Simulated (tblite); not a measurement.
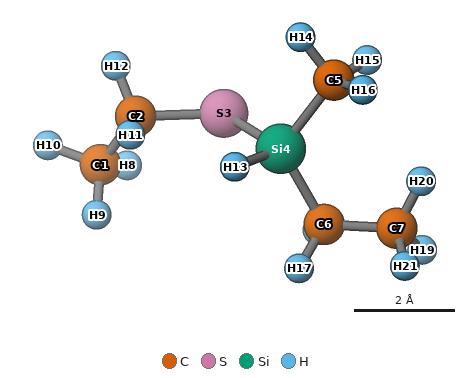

Fig. 1: The structure as given in the input (ball-and-stick view, seen at a tilt; atoms are numbered from 1 in the order of the input). Bond lengths as drawn: C–C 1.50 to 1.51 Å, C–H 1.09 to 1.13 Å, C–S 1.81 Å, C–Si 1.83 to 1.84 Å, H–Si 1.50 Å and S–Si 2.14 Å.

## Geometry relaxation of C5H14SSi

- system: C5H14SSi
- method: GFN2-xTB geometry optimisation, gas phase (tblite 0.8.0)

It belongs to a series of runs on one base structure; here: Se replaced by S.

The input:
```
{"job": {"kind": "relax", "xc": "GFN2-xTB", "basis": "xTB"}, "charge": 0, "multiplicity": 1}
C     -3.393400    -1.063300    -0.081200
C     -2.697700     0.275900    -0.015400
S     -1.137200     0.240800    -0.934100
Si     0.529500     0.535500     0.381300
C      1.382100     2.067800    -0.146700
C      1.531300    -1.004000     0.339800
C      3.004300    -0.827200     0.150100
H     -3.135800    -1.530000    -1.039400
H     -3.130500    -1.705600     0.777500
H     -4.502500    -0.849600    -0.008100
H     -2.441800     0.481300     1.056400
H     -3.315000     1.078100    -0.427100
H      0.030200     0.738000     1.777600
H      0.631700     2.894400    -0.122600
H      1.714200     2.043800    -1.218200
H      2.212100     2.393300     0.499800
H      1.370200    -1.549100     1.307900
H      1.138500    -1.664000    -0.464800
H      3.342600    -1.622100    -0.552000
H      3.326000     0.139600    -0.242100
H      3.532300    -1.056600     1.115600
```

The first line tells a small driver script what to run in tblite; the rest is the geometry in Å.

Launched with:
```bash
OMP_NUM_THREADS=1 python <driver script> task.json out
```

What the program printed:
```
step      E/eV     max force
  0    -620.55953    2.502
  1    -620.82695    0.600
  2    -620.87223    0.438
  3    -620.91083    0.449
  4    -620.94034    0.340
  5    -620.95656    0.254
  6    -620.96553    0.186
  7    -620.97189    0.195
  8    -620.97745    0.187
  9    -620.98215    0.164
 10    -620.98556    0.111
 11    -620.98815    0.112
 12    -620.99078    0.132
 13    -620.99415    0.155
 14    -620.99831    0.184
 15    -621.00283    0.160
 16    -621.00742    0.159
 17    -621.01253    0.185
 18    -621.01869    0.181
 19    -621.02606    0.198
 20    -621.03431    0.177
 21    -621.04303    0.244
 22    -621.05255    0.226
 23    -621.06455    0.361
 24    -621.07961    0.425
 25    -621.09420    0.346
 26    -621.10498    0.253
 27    -621.08985    0.588
 28    -621.11944    0.323
 29    -621.12569    0.234
 30    -621.14498    0.201
 31    -621.15236    0.212
 32    -621.15826    0.197
 33    -621.16127    0.106
 34    -621.16375    0.103
 35    -621.16734    0.188
 36    -621.16969    0.185
 37    -621.17221    0.110
 38    -621.17402    0.093
 39    -621.17594    0.094
 40    -621.17765    0.119
 41    -621.17916    0.093
 42    -621.18039    0.070
 43    -621.18139    0.055
 44    -621.18213    0.065
 45    -621.18274    0.062
 46    -621.18338    0.053
 47    -621.18414    0.063
 48    -621.18502    0.086
 49    -621.18590    0.090
 50    -621.18676    0.071
 51    -621.18773    0.072
 52    -621.18897    0.085
 53    -621.19017    0.091
 54    -621.19108    0.060
 55    -621.19168    0.066
 56    -621.19218    0.058
 57    -621.19276    0.073
 58    -621.19340    0.070
 59    -621.19400    0.053
 60    -621.19451    0.059
 61    -621.19497    0.052
 62    -621.19542    0.059
 63    -621.19585    0.047
 64    -621.19626    0.049
 65    -621.19667    0.053
 66    -621.19714    0.056
 67    -621.19776    0.063
 68    -621.19856    0.082
 69    -621.19949    0.084
 70    -621.20053    0.074
 71    -621.20162    0.073
 72    -621.20278    0.073
 73    -621.20429    0.087
 74    -621.20620    0.085
 75    -621.20779    0.126
 76    -621.20929    0.091
 77    -621.21070    0.090
 78    -621.21318    0.093
 79    -621.21577    0.117
 80    -621.21935    0.132
 81    -621.21956    0.213
 82    -621.22329    0.090
 83    -621.22450    0.081
 84    -621.22829    0.120
 85    -621.23013    0.119
 86    -621.23353    0.120
 87    -621.23666    0.171
 88    -621.23873    0.102
 89    -621.24030    0.186
 90    -621.24225    0.132
 91    -621.24449    0.145
 92    -621.24631    0.138
 93    -621.24896    0.117
 94    -621.25127    0.112
 95    -621.25361    0.101
 96    -621.25523    0.091
 97    -621.25602    0.118
 98    -621.25691    0.116
 99    -621.25776    0.074
100    -621.25876    0.052
101    -621.25948    0.065
102    -621.26046    0.083
103    -621.26139    0.078
104    -621.26231    0.077
105    -621.26315    0.072
106    -621.26372    0.045
107    -621.26408    0.031
108    -621.26428    0.027
109    -621.26446    0.031
110    -621.26464    0.028
111    -621.26486    0.029
112    -621.26511    0.032
113    -621.26541    0.042
114    -621.26576    0.045
115    -621.26613    0.038
116    -621.26644    0.030
117    -621.26664    0.027
118    -621.26675    0.021
119    -621.26682    0.017
120    -621.26687    0.016
121    -621.26692    0.015
122    -621.26696    0.014
123    -621.26700    0.015
124    -621.26704    0.013
125    -621.26708    0.015
126    -621.26711    0.015
127    -621.26715    0.016
128    -621.26718    0.016
129    -621.26723    0.017
130    -621.26732    0.021
131    -621.26747    0.030
132    -621.26769    0.034
133    -621.26794    0.030
134    -621.26817    0.033
135    -621.26836    0.028
136    -621.26852    0.026
137    -621.26864    0.021
138    -621.26872    0.016
139    -621.26878    0.015
140    -621.26884    0.019
141    -621.26891    0.021
142    -621.26901    0.021
143    -621.26911    0.024
144    -621.26924    0.029
145    -621.26938    0.027
146    -621.26951    0.022
147    -621.26963    0.023
148    -621.26973    0.026
149    -621.26982    0.027
150    -621.26992    0.028
151    -621.27006    0.031
152    -621.27026    0.036
153    -621.27058    0.050
154    -621.27105    0.053
155    -621.27162    0.059
156    -621.27216    0.054
157    -621.27261    0.052
158    -621.27287    0.047
159    -621.27286    0.091
160    -621.27325    0.043
161    -621.27336    0.021
162    -621.27347    0.020
163    -621.27371    0.029
164    -621.27389    0.030
165    -621.27418    0.033
166    -621.27436    0.029
167    -621.27447    0.041
168    -621.27456    0.026
169    -621.27465    0.019
170    -621.27473    0.017
171    -621.27481    0.020
172    -621.27490    0.021
173    -621.27499    0.025
174    -621.27510    0.028
175    -621.27524    0.037
176    -621.27542    0.038
177    -621.27563    0.046
178    -621.27584    0.041
179    -621.27606    0.033
180    -621.27632    0.041
181    -621.27662    0.043
182    -621.27685    0.029
183    -621.27696    0.017
184    -621.27702    0.016
185    -621.27708    0.022
186    -621.27716    0.028
187    -621.27728    0.025
188    -621.27741    0.027
189    -621.27751    0.024
190    -621.27757    0.020
191    -621.27764    0.022
192    -621.27772    0.017
193    -621.27781    0.020
194    -621.27791    0.029
195    -621.27802    0.029
196    -621.27819    0.025
197    -621.27843    0.027
198    -621.27862    0.030
199    -621.27886    0.033
200    -621.27914    0.035
201    -621.27947    0.047
202    -621.27981    0.037
203    -621.28005    0.027
204    -621.28020    0.021
205    -621.28028    0.017
206    -621.28035    0.016
207    -621.28040    0.018
208    -621.28043    0.015
209    -621.28046    0.008
```

Trajectory as extended XYZ (Å, eV, eV/Å), 5 of the 210 frames kept, from step=0 to step=209:
```
21
Properties=species:S:1:pos:R:3:forces:R:3 step=0 energy=-620.55953
C    -3.3934   -1.0633   -0.0812   -1.2540   0.0500   0.1660
C    -2.6977    0.2759   -0.0154    0.3330   0.2270   1.5570
S    -1.1372    0.2408   -0.9341    0.0550   0.0470  -0.7170
Si    0.5295    0.5355    0.3813   -1.4090   0.1200   1.3060
C     1.3821    2.0678   -0.1467    0.4080   2.1920  -1.1360
C     1.5313   -1.0040    0.3398   -0.4880  -1.7670   0.3860
C     3.0043   -0.8272    0.1501    1.7030  -1.2110   0.2130
H    -3.1358   -1.5300   -1.0394   -0.3730  -0.1050   0.4240
H    -3.1305   -1.7056    0.7775    0.0330   0.2020  -0.6450
H    -4.5025   -0.8496   -0.0081    1.0750  -0.5640  -0.2440
H    -2.4418    0.4813    1.0564   -0.2590   0.2450  -0.8580
H    -3.3150    1.0781   -0.4271    0.2080  -0.0970   0.0510
H     0.0302    0.7380    1.7776   -0.0550  -0.0130  -0.3990
H     0.6317    2.8944   -0.1226    0.5560  -0.4350   0.0230
H     1.7142    2.0438   -1.2182   -0.0750  -0.0840   1.0130
H     2.2121    2.3933    0.4998   -0.2960  -0.3010  -0.4130
H     1.3702   -1.5491    1.3079    0.0020   0.2160  -0.8780
H     1.1385   -1.6640   -0.4648    0.1480   0.2840   0.5100
H     3.3426   -1.6221   -0.5520    0.1160   0.6460   0.3370
H     3.3260    0.1396   -0.2421   -0.1520  -0.2410   0.1950
H     3.5323   -1.0566    1.1156   -0.2760   0.5890  -0.8890
21
Properties=species:S:1:pos:R:3:forces:R:3 step=52 energy=-621.18897
C    -3.3432   -1.0314    0.0358    0.0110  -0.0020   0.0060
C    -2.7276    0.3510   -0.0496   -0.0210   0.0190   0.0020
S    -1.2257    0.3702   -1.0992    0.0060  -0.0260  -0.0300
Si    0.4241    0.4654    0.3029    0.0710  -0.0100  -0.0030
C     1.4099    2.0429   -0.0884   -0.0350  -0.0340   0.0070
C     1.5109   -1.1011    0.1484   -0.0740   0.0160   0.0000
C     3.0046   -0.8029    0.2509   -0.0830  -0.0160   0.0100
H    -3.6160   -1.3794   -0.9574    0.0360  -0.0270   0.0030
H    -2.6404   -1.7366    0.4738    0.0020  -0.0090  -0.0060
H    -4.2413   -1.0005    0.6511    0.0190   0.0030   0.0060
H    -2.4626    0.7306    0.9344    0.0170   0.0170   0.0160
H    -3.4161    1.0454   -0.5280   -0.0190   0.0310   0.0010
H    -0.1902    0.5612    1.6322   -0.0110  -0.0070   0.0130
H     0.7802    2.9250   -0.0056    0.0350   0.0040  -0.0160
H     1.7986    2.0108   -1.1038   -0.0140   0.0250   0.0320
H     2.2495    2.1633    0.5906   -0.0370  -0.0040  -0.0340
H     1.2366   -1.8092    0.9332    0.0170  -0.0080  -0.0120
H     1.3026   -1.6033   -0.7993    0.0570   0.0360   0.0040
H     3.5925   -1.7154    0.1747   -0.0250  -0.0310  -0.0040
H     3.3137   -0.1347   -0.5489    0.0270   0.0070   0.0450
H     3.2310   -0.3343    1.2066    0.0210   0.0150  -0.0410
21
Properties=species:S:1:pos:R:3:forces:R:3 step=104 energy=-621.26231
C    -2.9195   -1.0249    0.3643    0.0200   0.0340  -0.0070
C    -2.7627    0.3936   -0.1473   -0.0110   0.0190  -0.0150
S    -1.3094    0.5920   -1.2431   -0.0380  -0.0310  -0.0330
Si    0.3750    0.5377    0.1195   -0.0020   0.0520   0.0360
C     1.3613    2.1376   -0.1579   -0.0040  -0.0160   0.0040
C     1.4213   -1.0100   -0.2440    0.0190   0.0100  -0.0090
C     2.7480   -1.0407    0.5090   -0.0340  -0.0130  -0.0080
H    -2.9684   -1.7170   -0.4731    0.0180  -0.0110   0.0130
H    -2.0749   -1.2966    0.9953   -0.0140  -0.0250  -0.0160
H    -3.8362   -1.1169    0.9461    0.0320   0.0290  -0.0170
H    -2.6678    1.1125    0.6648    0.0160  -0.0150   0.0380
H    -3.6107    0.6788   -0.7705    0.0240  -0.0230   0.0130
H    -0.1871    0.4966    1.4740   -0.0100   0.0070   0.0140
H     0.7676    3.0177    0.0773    0.0210  -0.0250  -0.0100
H     1.6668    2.2190   -1.1983    0.0070   0.0140   0.0150
H     2.2552    2.1635    0.4582   -0.0190   0.0000  -0.0090
H     0.8564   -1.9126    0.0017    0.0000   0.0270  -0.0020
H     1.6197   -1.0591   -1.3172    0.0100  -0.0200   0.0050
H     3.2741   -1.9700    0.3044    0.0370  -0.0390   0.0270
H     3.3938   -0.2201    0.2089   -0.0470   0.0480  -0.0370
H     2.5887   -0.9642    1.5821   -0.0240  -0.0250  -0.0020
21
Properties=species:S:1:pos:R:3:forces:R:3 step=157 energy=-621.27261
C    -2.7631   -1.0919    0.3415    0.0010   0.0330  -0.0150
C    -2.7370    0.3663   -0.0718   -0.0010   0.0030   0.0010
S    -1.3632    0.7456   -1.2192    0.0140   0.0040   0.0500
Si    0.3632    0.6416    0.0919   -0.0460   0.0000  -0.0160
C     1.4163    2.1824   -0.2495   -0.0070   0.0130  -0.0070
C     1.3318   -0.9591   -0.2652   -0.0190   0.0100  -0.0090
C     2.5897   -1.1011    0.5831   -0.0170  -0.0200   0.0000
H    -2.8140   -1.7261   -0.5408   -0.0150  -0.0110   0.0230
H    -1.8643   -1.3471    0.8996   -0.0110  -0.0090   0.0100
H    -3.6335   -1.2828    0.9686    0.0290  -0.0140  -0.0310
H    -2.6479    1.0274    0.7903    0.0080  -0.0150  -0.0200
H    -3.6369    0.6275   -0.6277    0.0080  -0.0030   0.0090
H    -0.1729    0.6526    1.4599    0.0150   0.0150  -0.0150
H     0.8268    3.0907   -0.1633    0.0090   0.0010   0.0090
H     1.8244    2.1566   -1.2567    0.0000  -0.0070   0.0100
H     2.2457    2.2552    0.4468    0.0050  -0.0070  -0.0040
H     0.6947   -1.8316   -0.1062    0.0050  -0.0120  -0.0050
H     1.6111   -0.9757   -1.3209   -0.0020  -0.0030  -0.0140
H     3.1379   -2.0011    0.3132    0.0120  -0.0210  -0.0070
H     3.2474   -0.2481    0.4429    0.0140   0.0190  -0.0060
H     2.3349   -1.1643    1.6374   -0.0030   0.0230   0.0380
21
Properties=species:S:1:pos:R:3:forces:R:3 step=209 energy=-621.28046
C    -2.6664   -1.1644    0.2294    0.0000  -0.0040   0.0000
C    -2.7399    0.3329    0.0102    0.0040  -0.0020   0.0010
S    -1.4217    0.9532   -1.0947    0.0050   0.0020  -0.0050
Si    0.3492    0.7361    0.1299    0.0040   0.0000  -0.0050
C     1.4898    2.1823   -0.3179    0.0030   0.0060  -0.0030
C     1.2211   -0.9267   -0.2038   -0.0020   0.0040   0.0060
C     2.4993   -1.0871    0.6123    0.0040   0.0010   0.0010
H    -2.6317   -1.6815   -0.7269   -0.0030  -0.0030   0.0030
H    -1.7776   -1.4260    0.7999    0.0010   0.0000  -0.0040
H    -3.5440   -1.5024    0.7777   -0.0010  -0.0010   0.0040
H    -2.6719    0.8791    0.9505   -0.0040   0.0000  -0.0030
H    -3.6664    0.6055   -0.4936    0.0020   0.0000   0.0010
H    -0.1150    0.8213    1.5207   -0.0020   0.0020   0.0020
H     0.9887    3.1379   -0.1993   -0.0010   0.0040   0.0060
H     1.8135    2.1112   -1.3528    0.0010   0.0020   0.0000
H     2.3750    2.1881    0.3100    0.0000   0.0020  -0.0010
H     0.5560   -1.7652    0.0123    0.0020   0.0000  -0.0010
H     1.4659   -0.9993   -1.2662   -0.0060  -0.0010   0.0050
H     2.9768   -2.0424    0.4018   -0.0040  -0.0020   0.0030
H     3.2064   -0.2956    0.3773   -0.0010  -0.0040  -0.0060
H     2.2840   -1.0402    1.6774   -0.0010  -0.0060  -0.0030
```

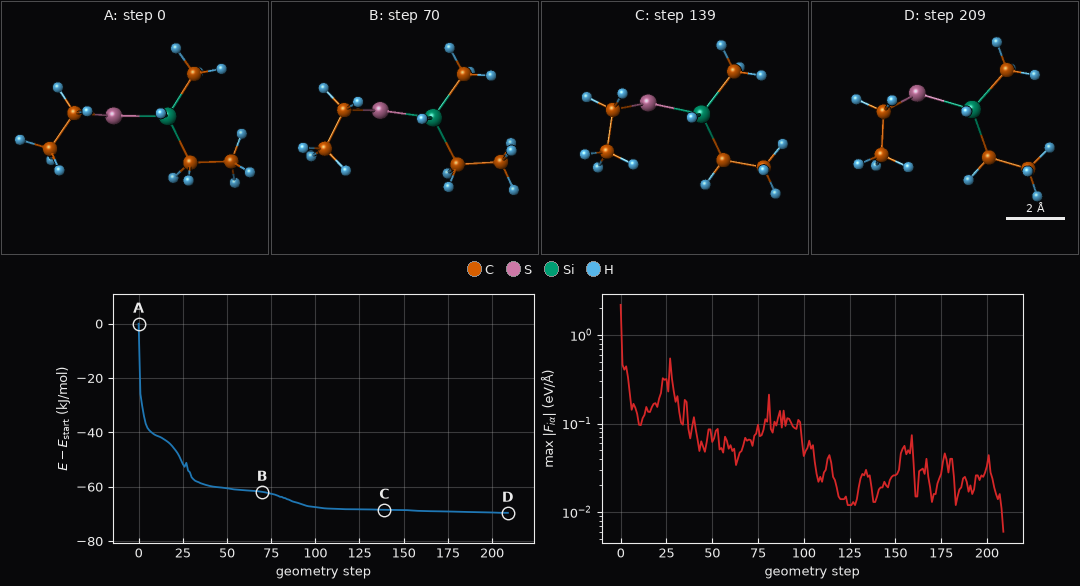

Fig. 2: Frames of the relaxation (ball-and-stick view, seen at a tilt) above the curves, on which the letters mark them (steps are counted from 0).

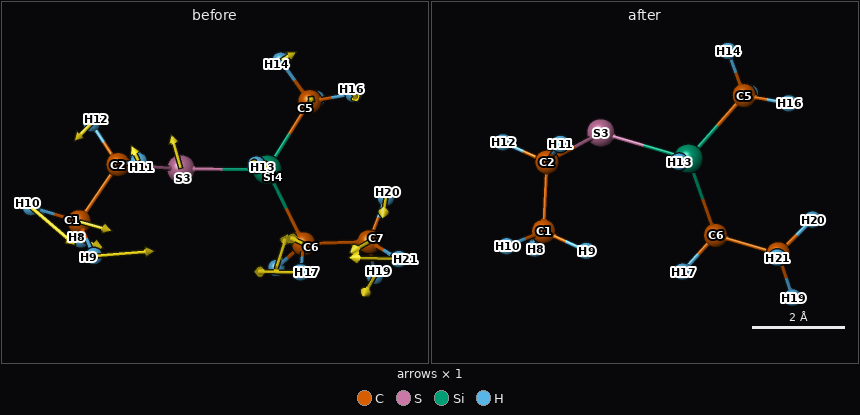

Fig. 3: Before (left) and after (right) the relaxation, at one scale (ball-and-stick view, seen at a tilt). The yellow arrows give the displacements, at true length. Over 209 geometry steps the energy falls by 69.6 kJ/mol. The largest force component goes from 2.2 to 0.006 eV/Å. H17 moves most after the best rigid fit: 1.61 Å. Largest moves by element: H 1.61 Å, S 0.82 Å, C 0.80 Å, Si 0.35 Å. Among the contacts that change: Si4–C6 1.837 → 1.907 Å, Si4–C5 1.831 → 1.896 Å, C1–H10 1.132 → 1.089 Å, C2–H11 1.121 → 1.090 Å. Among the angles that change: C2–S3–Si4 110.9° → 102.4°, C5–Si4–C6 116.2° → 110.4°, C6–C7–H20 116.1° → 110.7°. (Atoms are counted from 1 in the order of the input.)

Key numbers:

| quantity | value |
| --- | --- |
| outcome | converged |
| total energy | −621.2805 eV |
| hardware | 1 CPU thread, shared host |
| wall time | 3 s |
| peak memory | 0.18 GiB |

Hardware used: one thread of Arm Neoverse N1. The machine was shared with other jobs.
